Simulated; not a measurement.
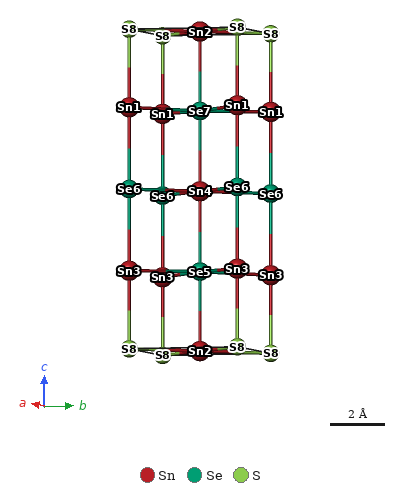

Figure 1. The input geometry (ball-and-stick view of the cell of the calculation, seen at an oblique angle; atoms are numbered from 1 in the order of the input). Near neighbours in the crystal (not all of them lie inside the picture): Sn has 1 S at 2.94 Å and 5 Se at 3.01 to 3.07 Å; Sn has 4 S at 3.01 Å and 2 Se at 2.99 Å; Sn has 6 Se at 3.01 to 3.02 Å; Se has 6 Sn at 2.99 to 3.07 Å; S has 6 Sn at 2.94 to 3.01 Å.

**Run report: Sn₄Se₃S, single-point calculation**

Sn₄Se₃S (8 atoms in the cell), computed with DFT PBE, scalar-relativistic, plane waves, PAW.

The structure was made by a generator, so it may or may not be a known phase. The run did not end well. Figures and captions count atoms from 1; the log counts them from 0 in places.

Input file:
```yaml
crystal:
  lattice:
    - [4.2512993354, 0.0, 0.0]
    - [0.0, 4.2512993354, 0.0]
    - [0.0, 0.0, 12.0214829118]
  atoms:
    - { symbol: Sn, position: [0.0, 0.0, 0.7556513021] }
    - { symbol: Sn, position: [0.5, 0.5, 0.0] }
    - { symbol: Sn, position: [0.0, 0.0, 0.2443486979] }
    - { symbol: Sn, position: [0.5, 0.5, 0.5] }
    - { symbol: Se, position: [0.5, 0.5, 0.2487763711] }
    - { symbol: Se, position: [0.0, 0.0, 0.5] }
    - { symbol: Se, position: [0.5, 0.5, 0.7512236289] }
    - { symbol: S, position: [0.0, 0.0, 0.0] }
basis:
  ecutwfc: 420
kpoints:
  mp_grid: { grid: [8, 8, 4] }
  band_path: { path: [VBM, CBM], npoints: 2 }
hamiltonian:
  xc: pbe
scf:
  occupations: { method: gaussian, width: 0.02 }
output:
  forces: false
  stress: false
  eigenvalues: true
checkpoint:
  read: start.run
  write: ck
  compress: false
  write_wavefunctions: false
  write_every: 100000
```

Run on 1 thread of Arm Neoverse N1, 54 GiB of memory available, shared host.

Launch command:
```bash
dft run input.yaml --threads 1 --pin off --max-ram 2560MiB --backend cpu --events-out ev --progress --plain --runs-dir out
```

Output:
```
Warning: checkpoint.read: basis.xc_grid differs: saved 2, current 1 (points along each axis for each point of the dense box; where the key is left out runs that use forces, runs that use the stress, dielectric runs by a finite field, finite-displacement phonons, runs of phonons.displacement_patterns under a GGA or a meta-GGA, phonons by method: dfpt, dielectric runs by the response, runs on support functions, runs on PAW files under a meta-GGA or a hybrid on one, runs at kind: all_electron or under a hybrid on a GGA, runs under a text's formulas of a gradient, and runs on PAW files that evaluate rPW86 or Becke's exchange or LYP's correlation can take a finer level, which can go by the root key accuracy; a number is taken as typed: the saved number, typed, holds this deck to the state's level, where the deck is accepted there); the SCF iterates at this deck's level from the saved density; a trajectory continued from that state goes on on another energy surface; basis.xc_grid: 2, typed and accepted, keeps it on the saved one
Engine: dft, aarch64-unknown-linux-gnu
Pseudopotentials: kind: paw
Pseudopotential: Sn, paw, valence charge 14, recommended cutoff 420 eV (normal), Sn.paw
Pseudopotential: Se, paw, valence charge 16, recommended cutoff 420 eV (normal), Se.paw
Pseudopotential: S, paw, valence charge 6, recommended cutoff 420 eV (normal), S.paw
Functional definition: PBE
  parameter kappa = 0.804
  parameter beta = 0.06672455060314922
  exchange = pbe_x(kappa = kappa, mu = beta*pi^2/3)
  correlation = pbe_c(beta = beta)
Crystal: 8 atoms, lattice volume = 217.271 Å³
Basis set: ecut = 420 eV, 4225 PW (Γ)
Bands: 66, of which v1, the nominal top of the filled ones, is band 55 counted from 1 (54 counted from 0)
Symmetry: 16 space group operations
Space group: P4/mmm (ITA 123), of the structure as read, at distance tolerance 6.0e-5 Å
k-points: 45 of 256
Non-local potential: Sn, projectors of the file, l = 0: 2, l = 1: 2, l = 2: 2, l = 3: 2
Non-local potential: Se, projectors of the file, l = 0: 2, l = 1: 2, l = 2: 3, l = 3: 1
Non-local potential: S, projectors of the file, l = 0: 2, l = 1: 2, l = 2: 2
PAW form: soft (Blöchl's): semilocal exchange-correlation on the pseudo side does not see the compensation charge
PAW one-centre angular grid: Sn, 590 points (default); XC on 64 Gauss nodes
PAW one-centre angular grid: Se, 590 points (default); XC on 64 Gauss nodes
PAW one-centre angular grid: S, 110 points (default); XC on 64 Gauss nodes
Initial density: read from a saved state, or passed on in memory by an earlier SCF of this step, an earlier step, the calling program or the single point that the run made first
Initial wavefunctions: pseudopotential atomic-orbital guess
Functional: x = pbe(κ = 0.804, μ = 0.2195149727645171), c = pbe(β = 0.06672455060314922)
iter 1 solved again at ethr=1.86e-7 eV; its pass at ethr=3.10e-3 eV (dr2=2.05e-4 eV) is discarded
SCF iter   1: F=—  HF=-41409.517850 eV  |F-HF|=—  |Δ(HF+E_count)|=         —  Δρ=2.42e-6  dr2=2.05e-8  ethr=1.86e-7  ⟨swp⟩=3.1  Hψ=18868  notcnv=0
eigensolver tolerance schedule: the retry pair's looser diagonalisation over-reported the residual by 9967.54 of it (diagonalisation noise at 1.49 of the residual, at the tolerance the schedule requests for it); recorded, not acted on — ethr = c·dr2/N_el stays at c = 1.0e-1
preconditioner: auto → Resta (q_TF=auto, 2.436 Å⁻¹)  ε∞=2.9  [insulator: Δε(μ)=0.150 eV  Ē_g=16.425 eV  σ=0.020 eV  W_gap=1.00  n_scr=56 (ndim 8)  ℏωp=22.5 eV  f_vac=0.012  D(μ)=0.00/eV (n_scr^D=0)  ε∞_Penn≈2.9]
SCF iter   2: F=—  HF=-41409.517879 eV  |F-HF|=—  |Δ(HF+E_count)|=   2.86e-5  Δρ=1.25e-6  dr2=3.19e-9  ethr=1.87e-11  ⟨swp⟩=6.6  Hψ=11201  notcnv=0
SCF iter   3: F=-41409.517879 eV  HF=-41409.517879 eV  |F-HF|=1.78e-9  |Δ(HF+E_count)|=   2.50e-9  Δρ=6.21e-7  dr2=9.23e-10  ethr=2.90e-12  ⟨swp⟩=1.0  Hψ=7921  notcnv=0
SCF 1 converged in 3 iterations: F = -41409.517879 eV  dr2 = 9.23e-10
  greatest PAW one-centre occupation: 1.000 electrons in one spin orbital (limit 2), on the Se atom at site 6 (counted from 0), in its partial waves of l = 2
NSCF: frozen V_eff on 40 k-points
NSCF: frozen V_eff on 40 k-points
NSCF: frozen V_eff on 40 k-points
NSCF: frozen V_eff on 40 k-points
NSCF: frozen V_eff on 1 k-points
NSCF: frozen V_eff on 33 k-points
NSCF: frozen V_eff on 29 k-points
NSCF: frozen V_eff on 27 k-points
NSCF: frozen V_eff on 37 k-points
NSCF: frozen V_eff on 15 k-points
NSCF: frozen V_eff on 32 k-points
NSCF: frozen V_eff on 16 k-points
NSCF: frozen V_eff on 32 k-points
NSCF: frozen V_eff on 18 k-points
NSCF: frozen V_eff on 32 k-points
NSCF: frozen V_eff on 32 k-points
NSCF: frozen V_eff on 29 k-points
NSCF: frozen V_eff on 38 k-points
```

Outcome:

- outcome: stopped at the time limit
- space group (tolerance 0.01 Å): P4/mmm (123)
- wall time: 5.4 min
- peak memory: 0.68 GiB

What went wrong:

The run was cut off by its time limit, so the output is incomplete.
